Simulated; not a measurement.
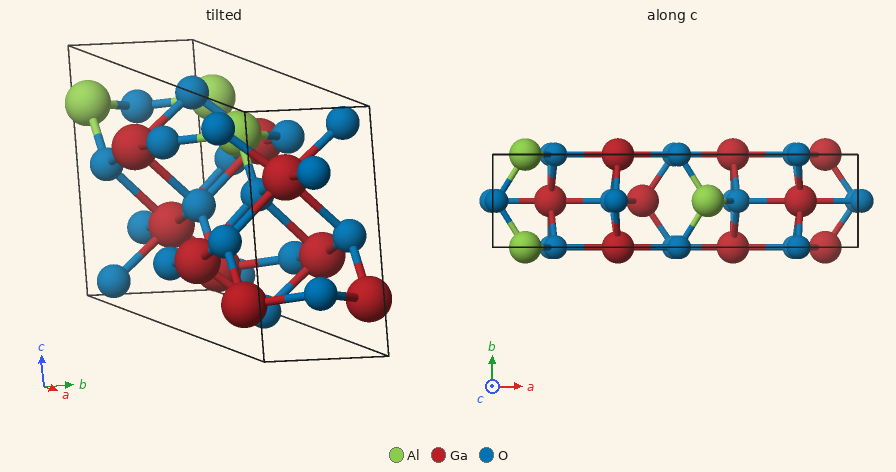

Structure drawing (ball-and-stick), viewed slightly off an axis and along the c axis. The wireframe shows the conventional unit cell.

AlGa3O6, space group Cm (No. 8), a = 12.37 Å, b = 3.05 Å, c = 5.82 Å, α = 90.00°, β = 103.52°, γ = 90.00°.

The calculation used DFT PBE, scalar-relativistic, plane waves, PAW, with cutoff 420 eV, k-points about 0.28 Å⁻¹ apart, Gaussian smearing of 0.02 eV, no spin polarisation.

How large a gap does the method give, if there is one?

Answer. A semiconductor at this level, with a gap of 2.52 eV, indirect; the smallest direct gap is 2.61 eV.

It goes back to a structure type filled with these elements by a generator (whether the compound takes this form wasn't checked). Earlier steps of the study, as a rule a relaxation of our own, may have changed the cell and positions, so they can lie some per cent off the listed ones. The program was used for an electronic-structure calculation on it.

A run of the calculation behind this (10 atoms in its input) needed 15 s on 4 threads of Intel Xeon 6975P-C (Granite Rapids), with a peak memory of 0.59 GiB. The host was shared, so the time is rough. The program was a development build.
